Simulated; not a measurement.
# Ti3C2: from a guess to a relaxed structure, part 2 of 4

Aim: relax a trial structure of Ti3C2 and see where it ends.

DFT PBE, scalar-relativistic, plane waves, PAW. The steps go on from the part before.

## 3. Coarse relaxation

input.yaml

```yaml
crystal:
  lattice:
    - [4.64303659, 0.0, 0.0]
    - [-2.3215183, 4.02098764, 0.0]
    - [0.0, 0.0, 4.08413448]
  atoms:
    - { symbol: Ti, position: [0.80489496, 0.19510504, 0.5] }
    - { symbol: Ti, position: [0.80489496, 0.60978992, 0.5] }
    - { symbol: Ti, position: [0.39021008, 0.19510504, 0.5] }
    - { symbol: C, position: [0.33333333, 0.66666667, 0.0] }
    - { symbol: C, position: [0.33333333, 0.66666667, 0.5] }
basis:
  ecutwfc: 420
kpoints:
  mp_grid: { grid: [6, 6, 4] }
hamiltonian:
  xc: pbe
scf:
  occupations: { method: gaussian, width: 0.1 }
  lower_state_search: "off"
output:
  forces: true
  stress: true
  eigenvalues: true
relax:
  adjacent_minimum: "off"
  f_tol: 0.04
  max_steps: 70
  cell: { stress_tol: 0.4 }
```

The run is started by

```console
dft run input.yaml --threads 1 --pin off --max-ram 2560MiB --backend cpu --events-out ev --progress --plain --runs-dir out
```

Standard output:

```text
Warning: RAYON_NUM_THREADS=1 ignored (pool sized by the plan → 1); use --threads N
Engine: dft, x86_64-unknown-linux-gnu
Pseudopotentials: kind: paw
Pseudopotential: Ti, paw, valence charge 12, recommended cutoff 420 eV (normal), Ti.paw
Pseudopotential: C, paw, valence charge 4, recommended cutoff 420 eV (normal), C.paw
Functional definition: PBE
  parameter kappa = 0.804
  parameter beta = 0.06672455060314922
  exchange = pbe_x(kappa = kappa, mu = beta*pi^2/3)
  correlation = pbe_c(beta = beta)
Crystal: 5 atoms, lattice volume = 76.249 Å³
Basis set: ecut = 420 eV, 1483 PW (Γ), exchange–correlation on 64×64×60 points (8 copies of the dense FFT grid, shifted against one another)
Bands: 27, of which v1, the nominal top of the filled ones, is band 22 counted from 1 (21 counted from 0)
Symmetry: 12 space group operations
Space group: P-6m2 (ITA 187), of the structure as read, at distance tolerance 4.2e-5 Å
k-points: 21 of 144 (time reversal used)
Non-local potential: Ti, projectors of the file, l = 0: 3, l = 1: 2, l = 2: 3, l = 3: 1
Non-local potential: C, projectors of the file, l = 0: 2, l = 1: 2, l = 2: 1
PAW form: soft (Blöchl's): semilocal exchange-correlation on the pseudo side does not see the compensation charge
PAW one-centre angular grid: Ti, 590 points (default); XC on 64 Gauss nodes
PAW one-centre angular grid: C, 110 points (default); XC on 64 Gauss nodes
Initial density: superposition of atomic densities (neutral atoms: chi_scale 0, normalization atom), corrected by the library's trained network
Initial wavefunctions: pseudopotential atomic-orbital guess
Functional: x = pbe(κ = 0.804, μ = 0.2195149727645171), c = pbe(β = 0.06672455060314922)
SCF iter   1: F=—  HF=-7989.307107 eV  |F-HF|=—  |Δ(HF+E_count)|=         —  Δρ=2.02e-2  dr2=2.73e-1  ethr=1.77e-3  ⟨swp⟩=4.6  Hψ=2203  notcnv=0
preconditioner: auto → Kerker (q_TF=auto, 2.489 Å⁻¹)  [metal: Δε(μ)=0.084 eV  Ē_g=4.847 eV  σ=0.100 eV  W_gap=0.42  n_scr=20 (ndim 8)  ℏωp=19.0 eV  f_vac=0.000  D(μ)=4.97/eV (n_scr^D=46)]
SCF iter   2: F=—  HF=-7989.268996 eV  |F-HF|=—  |Δ(HF+E_count)|=   3.81e-2  Δρ=1.10e-2  dr2=8.30e-2  ethr=6.20e-4  ⟨swp⟩=1.9  Hψ=771  notcnv=0  defer=1
SCF iter   3: F=—  HF=-7989.256644 eV  |F-HF|=—  |Δ(HF+E_count)|=   1.24e-2  Δρ=1.92e-3  dr2=4.34e-3  ethr=1.89e-4  ⟨swp⟩=2.3  Hψ=765  notcnv=0  defer=1
SCF iter   4: F=—  HF=-7989.256230 eV  |F-HF|=—  |Δ(HF+E_count)|=   4.14e-4  Δρ=5.63e-4  dr2=4.93e-4  ethr=9.87e-6  ⟨swp⟩=2.3  Hψ=691  notcnv=0  defer=1
SCF iter   5: F=—  HF=-7989.256202 eV  |F-HF|=—  |Δ(HF+E_count)|=   2.74e-5  Δρ=1.89e-4  dr2=5.86e-5  ethr=1.12e-6  ⟨swp⟩=2.0  Hψ=654  notcnv=0  defer=1
SCF iter   6: F=—  HF=-7989.256183 eV  |F-HF|=—  |Δ(HF+E_count)|=   1.87e-5  Δρ=5.89e-5  dr2=3.83e-6  ethr=1.33e-7  ⟨swp⟩=2.2  Hψ=723  notcnv=0  defer=3
SCF iter   7: F=—  HF=-7989.256185 eV  |F-HF|=—  |Δ(HF+E_count)|=   1.09e-6  Δρ=1.53e-5  dr2=1.78e-7  ethr=8.71e-9  ⟨swp⟩=2.0  Hψ=713  notcnv=0  defer=3
SCF iter   8: F=-7989.256185 eV  HF=-7989.256185 eV  |F-HF|=2.09e-9  |Δ(HF+E_count)|=   5.76e-8  Δρ=4.45e-6  dr2=1.92e-8  ethr=2.27e-10  ⟨swp⟩=5.9  Hψ=2030  notcnv=0
SCF 1 converged in 8 iterations: F = -7989.256185 eV  dr2 = 1.92e-8
relax step   1: F+E_penalty+E_count = -7989.25618460 eV  Δ(F+E_penalty+E_count) = +0.000e0 eV  max|allowed force component| = 1.082e1 eV/Å  Δτ_max = 0.0000 Å  P = +11.277 GPa  Ω = 76.249 Å³  (8 SCF iters, dr2 threshold 1.00e-7 eV, accepted)
Crystal: 5 atoms, lattice volume = 72.843 Å³
Basis set: ecut = 420 eV, 1411 PW (Γ), exchange–correlation on 64×64×60 points (8 copies of the dense FFT grid, shifted against one another)
Initial density: handed on by an earlier stage of this run
Initial wavefunctions: those handed on with the density
SCF iter   1: F=—  HF=-7992.765285 eV  |F-HF|=—  |Δ(HF+E_count)|=         —  Δρ=3.91e-2  dr2=2.06e0  ethr=3.10e-3  ⟨swp⟩=8.0  Hψ=2562  notcnv=0
preconditioner: auto → Resta (q_TF=auto, 2.508 Å⁻¹)  ε∞=15.3  [insulator: Δε(μ)=0.099 eV  Ē_g=5.152 eV  σ=0.100 eV  W_gap=0.51  n_scr=20 (ndim 8)  ℏωp=19.5 eV  f_vac=0.000  D(μ)=1.92/eV (n_scr^D=8)  ε∞_Penn≈15.3]
SCF iter   2: F=—  HF=-7992.392495 eV  |F-HF|=—  |Δ(HF+E_count)|=   3.73e-1  Δρ=1.68e-2  dr2=4.15e-1  ethr=3.10e-3  ⟨swp⟩=2.2  Hψ=919  notcnv=0  defer=9
preconditioner: auto → Kerker (q_TF=auto, 2.508 Å⁻¹)  [metal: Δε(μ)=0.091 eV  Ē_g=5.027 eV  σ=0.100 eV  W_gap=0.47  n_scr=20 (ndim 8)  ℏωp=19.5 eV  f_vac=0.000  D(μ)=2.09/eV (n_scr^D=20)]
SCF iter   3: F=—  HF=-7992.291698 eV  |F-HF|=—  |Δ(HF+E_count)|=   1.01e-1  Δρ=2.01e-3  dr2=5.19e-3  ethr=9.43e-4  ⟨swp⟩=2.3  Hψ=815  notcnv=0  defer=9
SCF iter   4: F=—  HF=-7992.291051 eV  |F-HF|=—  |Δ(HF+E_count)|=   6.47e-4  Δρ=6.51e-4  dr2=5.06e-4  ethr=1.18e-5  ⟨swp⟩=2.1  Hψ=794  notcnv=0  defer=9
SCF iter   5: F=—  HF=-7992.291017 eV  |F-HF|=—  |Δ(HF+E_count)|=   3.35e-5  Δρ=2.28e-4  dr2=7.33e-5  ethr=1.15e-6  ⟨swp⟩=2.0  Hψ=667  notcnv=0  defer=9
SCF iter   6: F=—  HF=-7992.291006 eV  |F-HF|=—  |Δ(HF+E_count)|=   1.09e-5  Δρ=7.68e-5  dr2=5.69e-6  ethr=1.67e-7  ⟨swp⟩=2.0  Hψ=720  notcnv=0  defer=9
SCF iter   7: F=-7992.291006 eV  HF=-7992.291006 eV  |F-HF|=9.90e-9  |Δ(HF+E_count)|=   4.04e-8  Δρ=2.23e-5  dr2=4.32e-7  ethr=1.14e-9  ⟨swp⟩=8.3  Hψ=2846  notcnv=0
SCF 2 converged in 7 iterations: F = -7992.291006 eV  dr2 = 4.32e-7
relax step   2: F+E_penalty+E_count = -7992.29100636 eV  Δ(F+E_penalty+E_count) = -3.035e0 eV  max|allowed force component| = 4.641e0 eV/Å  Δτ_max = 0.1084 Å  P = +2.988 GPa  Ω = 72.843 Å³  energy of the carried Pulay correction = +3.595e-3 eV  (7 SCF iters, dr2 threshold 5.00e-7 eV, accepted)
Crystal: 5 atoms, lattice volume = 70.155 Å³
Basis set: ecut = 420 eV, 1339 PW (Γ), exchange–correlation on 64×64×60 points (8 copies of the dense FFT grid, shifted against one another)
iter 1 solved again at ethr=9.35e-4 eV; its pass at ethr=3.10e-3 eV (dr2=4.12e-1 eV) is discarded
SCF iter   1: F=—  HF=-7993.550532 eV  |F-HF|=—  |Δ(HF+E_count)|=         —  Δρ=1.89e-2  dr2=4.16e-1  ethr=9.35e-4  ⟨swp⟩=1.0  Hψ=3247  notcnv=0
preconditioner: auto → Kerker (q_TF=auto, 2.524 Å⁻¹)  [metal: Δε(μ)=0.037 eV  Ē_g=5.120 eV  σ=0.100 eV  W_gap=0.21  n_scr=20 (ndim 8)  ℏωp=19.8 eV  f_vac=0.000  D(μ)=3.27/eV (n_scr^D=26)]
SCF iter   2: F=—  HF=-7993.477703 eV  |F-HF|=—  |Δ(HF+E_count)|=   7.28e-2  Δρ=1.00e-2  dr2=1.35e-1  ethr=9.35e-4  ⟨swp⟩=2.1  Hψ=754  notcnv=0
SCF iter   3: F=—  HF=-7993.443397 eV  |F-HF|=—  |Δ(HF+E_count)|=   3.43e-2  Δρ=1.01e-3  dr2=1.08e-3  ethr=3.06e-4  ⟨swp⟩=2.0  Hψ=838  notcnv=0
SCF iter   4: F=—  HF=-7993.443322 eV  |F-HF|=—  |Δ(HF+E_count)|=   7.45e-5  Δρ=5.05e-4  dr2=3.11e-4  ethr=2.46e-6  ⟨swp⟩=2.3  Hψ=874  notcnv=0
SCF iter   5: F=—  HF=-7993.443264 eV  |F-HF|=—  |Δ(HF+E_count)|=   5.83e-5  Δρ=1.14e-4  dr2=1.57e-5  ethr=7.08e-7  ⟨swp⟩=2.2  Hψ=689  notcnv=0
SCF iter   6: F=—  HF=-7993.443264 eV  |F-HF|=—  |Δ(HF+E_count)|=   3.18e-7  Δρ=3.66e-5  dr2=1.18e-6  ethr=3.56e-8  ⟨swp⟩=2.0  Hψ=744  notcnv=0
SCF iter   7: F=-7993.443264 eV  HF=-7993.443264 eV  |F-HF|=1.14e-8  |Δ(HF+E_count)|=   1.19e-8  Δρ=1.19e-5  dr2=1.23e-7  ethr=1.14e-9  ⟨swp⟩=5.9  Hψ=2522  notcnv=0
SCF 3 converged in 7 iterations: F = -7993.443264 eV  dr2 = 1.23e-7
relax step   3: F+E_penalty+E_count = -7993.44326368 eV  Δ(F+E_penalty+E_count) = -1.152e0 eV  max|allowed force component| = 1.788e0 eV/Å  Δτ_max = 0.0671 Å  P = -0.367 GPa  Ω = 70.155 Å³  energy of the carried Pulay correction = +6.549e-3 eV  (7 SCF iters, dr2 threshold 5.00e-7 eV, accepted)
[... from here on, the SCF cycles and remarks between the steps are left out ...]
relax step   4: F+E_penalty+E_count = -7994.03752206 eV  Δ(F+E_penalty+E_count) = -5.943e-1 eV  max|allowed force component| = 5.692e-1 eV/Å  Δτ_max = 0.0361 Å  P = -2.070 GPa  Ω = 67.443 Å³  energy of the carried Pulay correction = +9.643e-3 eV  (7 SCF iters, dr2 threshold 5.00e-7 eV, accepted)
relax step   5: F+E_penalty+E_count = -7994.62397719 eV  Δ(F+E_penalty+E_count) = -5.865e-1 eV  max|allowed force component| = 1.939e-2 eV/Å  Δτ_max = 0.0165 Å  P = -3.267 GPa  Ω = 64.576 Å³  energy of the carried Pulay correction = +1.304e-2 eV  (7 SCF iters, dr2 threshold 5.00e-7 eV, accepted)
relax step   6: F+E_penalty+E_count = -7995.23999549 eV  Δ(F+E_penalty+E_count) = -6.160e-1 eV  max|allowed force component| = 1.856e-1 eV/Å  Δτ_max = 0.0060 Å  P = +0.650 GPa  Ω = 61.672 Å³  energy of the carried Pulay correction = +1.663e-2 eV  (6 SCF iters, dr2 threshold 5.00e-7 eV, accepted)
relax step   7: F+E_penalty+E_count = -7995.82784924 eV  Δ(F+E_penalty+E_count) = -5.879e-1 eV  max|allowed force component| = 1.196e-2 eV/Å  Δτ_max = 0.0050 Å  P = +0.307 GPa  Ω = 59.968 Å³  energy of the carried Pulay correction = +1.881e-2 eV  (7 SCF iters, dr2 threshold 5.00e-7 eV, accepted)
relax step   8: F+E_penalty+E_count = -7996.07438550 eV  Δ(F+E_penalty+E_count) = -2.465e-1 eV  max|allowed force component| = 9.420e-3 eV/Å  Δτ_max = 0.0007 Å  P = +11.047 GPa  Ω = 57.669 Å³  energy of the carried Pulay correction = +2.184e-2 eV  (7 SCF iters, dr2 threshold 5.00e-7 eV, accepted)
relax step   9: F+E_penalty+E_count = -7996.12555784 eV  Δ(F+E_penalty+E_count) = -5.117e-2 eV  max|allowed force component| = 9.655e-1 eV/Å  Δτ_max = 0.0384 Å  P = -2.875 GPa  Ω = 63.193 Å³  energy of the carried Pulay correction = +1.473e-2 eV  (7 SCF iters, dr2 threshold 5.00e-7 eV, accepted)
relax step  10: F+E_penalty+E_count = -7996.19489083 eV  Δ(F+E_penalty+E_count) = -6.933e-2 eV  max|allowed force component| = 3.541e-1 eV/Å  Δτ_max = 0.0252 Å  P = +0.587 GPa  Ω = 61.602 Å³  energy of the carried Pulay correction = +1.672e-2 eV  (6 SCF iters, dr2 threshold 5.00e-7 eV, accepted)
relax step  11: F+E_penalty+E_count = -7996.20521445 eV  Δ(F+E_penalty+E_count) = -1.032e-2 eV  max|allowed force component| = 1.871e-3 eV/Å  Δτ_max = 0.0134 Å  P = +0.144 GPa  Ω = 62.000 Å³  energy of the carried Pulay correction = +1.622e-2 eV  (6 SCF iters, dr2 threshold 5.00e-7 eV, accepted)
relax step  12: F+E_penalty+E_count = -7996.20557241 eV  Δ(F+E_penalty+E_count) = -3.580e-4 eV  max|allowed force component| = 2.496e-4 eV/Å  Δτ_max = 0.0001 Å  P = +0.065 GPa  Ω = 62.207 Å³  energy of the carried Pulay correction = +1.596e-2 eV  (6 SCF iters, dr2 threshold 5.00e-7 eV, accepted)
relax step  13: F+E_penalty+E_count = -7996.23577052 eV  Δ(F+E_penalty+E_count) = -3.020e-2 eV  max|allowed force component| = 2.481e-4 eV/Å  Δτ_max = 0.0000 Å  P = +0.741 GPa  Ω = 62.207 Å³  stress off target by 1.16e0 GPa  SCF on the basis re-selected at this cell (its energy is not comparable with the rows above)  (6 SCF iters)
relax step  14: F+E_penalty+E_count = -7996.23859888 eV  Δ(F+E_penalty+E_count) = -2.828e-3 eV  max|allowed force component| = 2.081e-5 eV/Å  Δτ_max = 0.0000 Å  P = +0.104 GPa  Ω = 62.931 Å³  energy of the carried Pulay correction = -1.042e-3 eV  (6 SCF iters, dr2 threshold 5.00e-7 eV, accepted)
iter 1 solved again at ethr=1.54e-8 eV; its pass at ethr=3.10e-3 eV (dr2=6.78e-6 eV) is discarded
SCF iter   1: F=—  HF=-7996.239705 eV  |F-HF|=—  |Δ(HF+E_count)|=         —  Δρ=1.40e-4  dr2=5.81e-7  ethr=1.54e-8  ⟨swp⟩=4.0  Hψ=3844  notcnv=0
preconditioner: auto → Kerker (q_TF=auto, 2.570 Å⁻¹)  [metal: Δε(μ)=0.007 eV  Ē_g=6.380 eV  σ=0.100 eV  W_gap=0.04  n_scr=14 (ndim 8)  ℏωp=20.9 eV  f_vac=0.000  D(μ)=6.82/eV (n_scr^D=98)]
SCF iter   2: F=—  HF=-7996.239690 eV  |F-HF|=—  |Δ(HF+E_count)|=   1.46e-5  Δρ=7.16e-5  dr2=1.40e-7  ethr=1.32e-9  ⟨swp⟩=1.7  Hψ=622  notcnv=0
iter 3 did not close the SCF: its close was put off for the readings that it lacked (scf_convergence_deferred on its scf_iter line)
SCF iter   3: F=-7996.239699 eV  HF=-7996.239699 eV  |F-HF|=6.16e-9  |Δ(HF+E_count)|=   8.88e-6  Δρ=2.84e-6  dr2=1.07e-9  ethr=3.17e-10  ⟨swp⟩=2.0  Hψ=733  notcnv=0
iter 4 did not close the SCF: its close was put off for the readings that it lacked (scf_convergence_deferred on its scf_iter line)
SCF iter   4: F=-7996.239699 eV  HF=-7996.239699 eV  |F-HF|=2.55e-11  |Δ(HF+E_count)|=   6.51e-9  Δρ=4.92e-7  dr2=1.08e-10  ethr=2.42e-12  ⟨swp⟩=2.0  Hψ=785  notcnv=0
iter 5 did not close the SCF: its close was put off for the readings that it lacked (scf_convergence_deferred on its scf_iter line)
SCF iter   5: F=-7996.239699 eV  HF=-7996.239699 eV  |F-HF|=3.64e-12  |Δ(HF+E_count)|=  4.00e-11  Δρ=8.96e-8  dr2=4.37e-12  ethr=1.00e-12  ⟨swp⟩=1.6  Hψ=596  notcnv=0
SCF iter   6: F=-7996.239699 eV  HF=-7996.239699 eV  |F-HF|=3.64e-12  |Δ(HF+E_count)|=  9.09e-13  Δρ=2.41e-8  dr2=4.82e-13  ethr=1.00e-12  ⟨swp⟩=1.9  Hψ=1297  notcnv=0
SCF 15 converged in 6 iterations: F = -7996.239699 eV  dr2 = 4.82e-13
relax step  15: F+E_penalty+E_count = -7996.23969901 eV  Δ(F+E_penalty+E_count) = -1.100e-3 eV  max|allowed force component| = 2.091e-5 eV/Å  Δτ_max = 0.0000 Å  P = +0.122 GPa  Ω = 62.931 Å³  stress off target by 2.93e-1 GPa  SCF on the basis re-selected at this cell (its energy is not comparable with the rows above)  (6 SCF iters)
basis re-selected at this cell: Δ(F+E_penalty+E_count) = -1.100e-3 eV, ΔP = +0.018 GPa vs the last step (what re-selecting the basis moved, of the pressure what is left beyond the Pulay correction that the steps carried, after the strain that the cell walked since its last selection, with what the two solves' SCF thresholds leave and, on support functions, any second-order correction that the steps lacked; it is no measure of the basis error at this ecutwfc). This SCF's stress stands 2.93e-1 GPa from its target on what of the cell is left free (relax.cell.stress_tol is 4.00e-1 GPa) and its largest allowed force component is 2.09e-5 eV/Å (relax.f_tol is 4.00e-2 eV/Å): within both
SCF converged after 6 iterations
Free energy (F): -7996.239699 eV
Harris-Foulkes:  -7996.239699 eV  (|F-HF|=3.64e-12)
Internal energy: -7996.205621 eV  (E = F + TS)
E sigma→0 (E₀):  -7996.222660 eV
Entropy (-TS):   -0.034078 eV (-6.816 meV/atom)
Fermi energy:    13.879021 eV
--- Per-component energies (eV) ---
  E_band       = -418.748931
  E_kinetic    = 1006.576042
  E_local      = -2657.203090  (includes V_loc(G=0)·N_el)
  E_nonlocal   = 85.179073
  E_hartree    = 1082.892657
  E_xc         = -388.560687
  E_vxc        = -485.184166  (∫ρ·V_xc dr)
  E_paw        = -3346.084817  (= ΣΔE_a)
  E_vpaw       = -533.902425  (= ΣTr[D̂ρ^β])
  E_aug_tail   = 0.000324  (compensation charges beyond the density's cutoff)
  E_ewald      = -3779.005124
  E_smearing   = -0.034078  (= −TS)
  E_closure    = 0.000000  (closes the sum)
  Σ components = -7996.239699   (vs F -7996.239699, Δ=0.00e0)
--- Forces (eV/Å), atoms counted from 1 ---
  atom   1  Ti     0.00001811    -0.00001046     0.00000000
  atom   2  Ti    -0.00000000     0.00002091     0.00000000
  atom   3  Ti    -0.00001811    -0.00001046     0.00000000
  atom   4  C     -0.00000000     0.00000000     0.00000000
  atom   5  C     -0.00000000    -0.00000000     0.00000000
  max |Σ_I F_I| component: 6.99e-21 eV/Å
--- Stress (GPa, compression-positive) ---
        0.293113       0.000000       0.000000
        0.000000       0.293113       0.000000
        0.000000       0.000000      -0.220231
  P = ⅓ Tr σ = 0.1220 GPa (1.220 kbar)
--- Band table (eV; the first three rows and the last of 21) ---
  k-point 0: bands = ["-42.6602", "-42.4232", "-42.4232", "-19.6025", "-19.2798", "-19.2798", "-18.6114", "-18.5097", "-18.3594", "-18.3594", "-18.2729", "-18.2729", "-4.4114", "3.3261", "6.1066", "6.1066", "9.1898", "11.9814", "11.9814", "12.1450", "13.5564", "13.5564", "13.6793", "15.1469", "15.3417", "15.8800", "15.8800"]
  k-point 1: bands = ["-42.6151", "-42.3819", "-42.3819", "-19.5484", "-19.2339", "-19.2339", "-18.8576", "-18.6669", "-18.6669", "-18.5825", "-18.2467", "-18.2467", "-3.6204", "1.5689", "7.1177", "7.1177", "10.4167", "12.1120", "12.5789", "12.5789", "13.0066", "13.6552", "13.6552", "14.1475", "15.3188", "15.3188", "16.5200"]
  k-point 2: bands = ["-42.5695", "-42.3402", "-42.3402", "-19.4936", "-19.1920", "-19.1876", "-19.1876", "-18.9645", "-18.9645", "-18.5535", "-18.2205", "-18.2205", "-1.5276", "-1.2969", "9.4172", "9.4172", "10.6758", "10.6758", "10.8656", "11.7019", "13.1032", "13.1032", "14.2483", "14.5512", "15.0854", "15.0854", "15.8445"]
  k-point 20: bands = ["-42.4561", "-42.4561", "-42.3406", "-19.0787", "-19.0787", "-19.0730", "-19.0462", "-19.0462", "-18.9656", "-18.7009", "-18.7009", "-18.3543", "-1.3634", "-1.3462", "9.5609", "9.5609", "10.0113", "10.0113", "12.1839", "12.1839", "12.9622", "13.9515", "13.9833", "13.9833", "15.1907", "15.1907", "15.8298"]
--- Relaxed structure (13 steps of the walk, 13 accepted, 2 SCFs on fresh bases) ---
  F+E_penalty+E_count = -7996.23969901 eV   max|allowed force component| = 2.091e-5 eV/Å   (the final SCF, on the basis selected at the relaxed cell)
  cell:  # Å, volume = 62.9310 Å³
    - [5.163628990025561, 3.2104232235004878e-9, 0.0]
    - [-2.5818144977930886, 4.4718338794747075, 0.0]
    - [0.0, 0.0, 2.7253608120847046]
  atoms:
    - { symbol: Ti, position: [0.8333332260498857, 0.1666667739501143, 0.4999999999999999] }
    - { symbol: Ti, position: [0.8333332260498858, 0.6666664520997715, 0.4999999999999999] }
    - { symbol: Ti, position: [0.3333335479002285, 0.16666677395011428, 0.4999999999999999] }
    - { symbol: C, position: [0.33333333333333326, 0.6666666666666666, 0.0] }
    - { symbol: C, position: [0.33333333333333326, 0.6666666666666666, 0.4999999999999999] }
```

Run time: 65 s. Hardware: 1 thread of Intel Xeon Platinum 8259CL at 2.50GHz (Skylake/Cascade Lake), shared host; peak memory 0.4 GiB.

Step by step:

| step | energy from step 1 (eV/cell) | largest force component (eV/Å) | pressure (GPa) | volume (Å³) |
| --- | --- | --- | --- | --- |
| 1 | 0.0000 | 10.8197 | 11.28 | 76.25 |
| 2 | -3.0348 | 4.6408 | 2.99 | 72.84 |
| 3 | -4.1871 | 1.7880 | -0.37 | 70.16 |
| 4 | -4.7813 | 0.5692 | -2.07 | 67.44 |
| 5 | -5.3678 | 0.0194 | -3.27 | 64.58 |
| 6 | -5.9838 | 0.1856 | 0.65 | 61.67 |
| 7 | -6.5717 | 0.0120 | 0.31 | 59.97 |
| 8 | -6.8182 | 0.0094 | 11.05 | 57.67 |
| 9 | -6.8694 | 0.9655 | -2.88 | 63.19 |
| 10 | -6.9387 | 0.3541 | 0.59 | 61.60 |
| 11 | -6.9490 | 0.0019 | 0.14 | 62.00 |
| 12 | -6.9494 | 0.0003 | 0.06 | 62.21 |
| 13 | -6.9796 | 0.0002 | 0.74 | 62.21 |
| 14 | -6.9824 | 0.0000 | 0.10 | 62.93 |
| 15 | -6.9835 | 0.0000 | 0.12 | 62.93 |

Step 1 is the start. Steps 13, 15 each repeat the geometry before them on a plane-wave basis chosen anew, so the energy can jump there without any move.

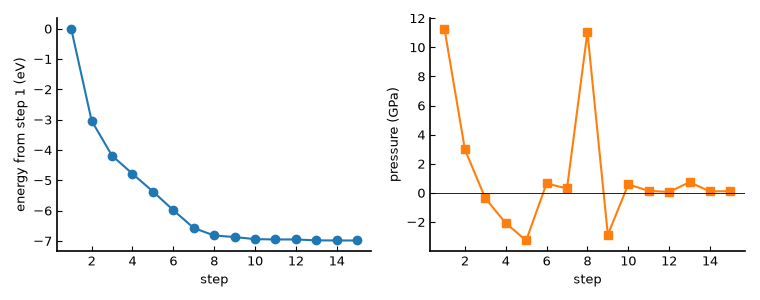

Energy and pressure along the relaxation.

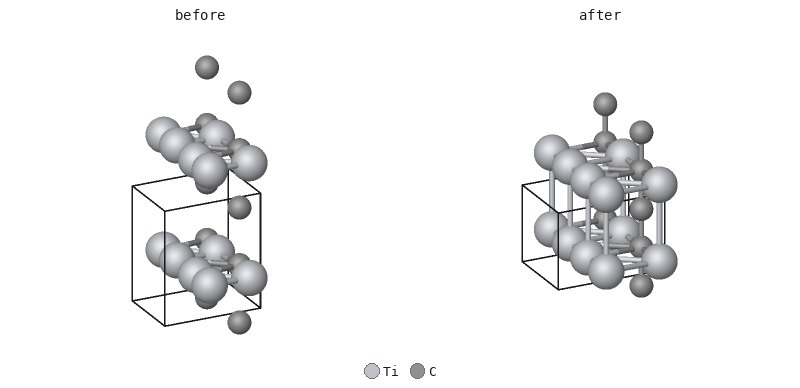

The structure before (left) and after (right) the relaxation, drawn at the same scale.

|  | before | after | change |
| --- | --- | --- | --- |
| a (Å) | 4.643 | 5.164 | +11.2 % |
| b (Å) | 4.643 | 5.164 | +11.2 % |
| c (Å) | 4.084 | 2.725 | -33.3 % |
| volume (Å³/atom) | 15.25 | 12.59 | -17.5 % |
| shortest distance (Å) | 1.925 | 1.363 | -29.2 % |
| space group (0.01 Å) | P-6m2 | P6/mmm | changed |

(Part 2 of 4 ends here.)
